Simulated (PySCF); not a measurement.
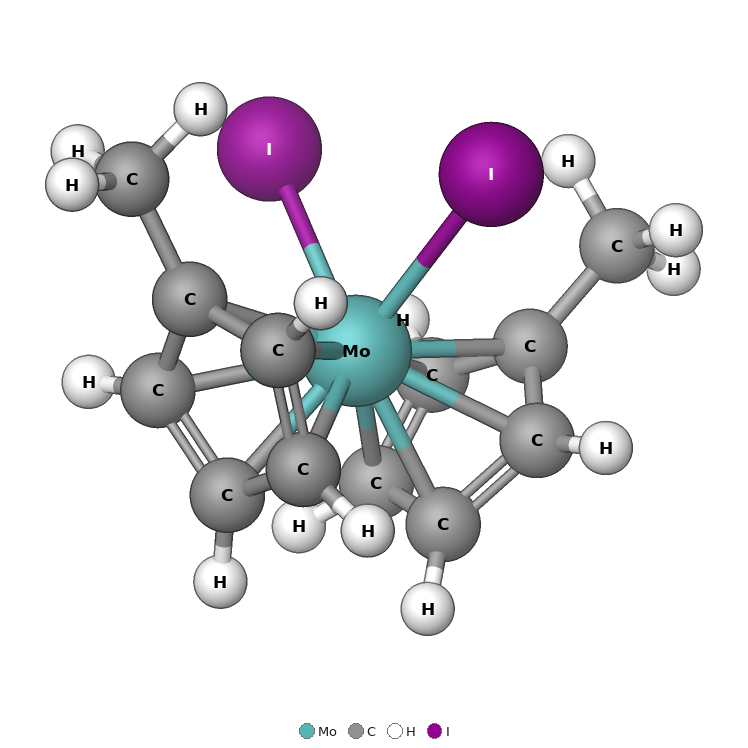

Charge 0, singlet. The geometry was computed by an optimisation with PBE0-D3(BJ)/def2-SVP. No frequency run is at hand to confirm it as a minimum. Method: PBE0/def2-SVPD, gas phase, core potentials on I, Mo (PySCF 2.14.0). Excitations: vertical, linear response.

Predict the main results.

The species is C₁₂H₁₄I₂Mo (`C[c-]12->[Mo+2]3456789([I])([I])(<-[cH]([cH]->3[cH]->41)[cH]->52)<-[cH]1[cH]->6[cH]->7[c-]->8(C)[cH]->91`).
- dipole moment: 7.05 D
- HOMO energy (Kohn–Sham orbital): −5.37 eV
- LUMO energy (Kohn–Sham orbital): −1.86 eV
- HOMO–LUMO gap: 3.52 eV
- mean static polarisability: 234.6 bohr³
- lowest vertical singlet excitation: 1.81 eV
- its oscillator strength: 0.001

Timing: the TDDFT PBE0/def2-SVPD run behind this (29 atoms in its input) took 2.8 min of wall time on 2 threads of AMD EPYC 9R45, with a peak memory of 4.1 GiB. The host was shared, so the time is rough.
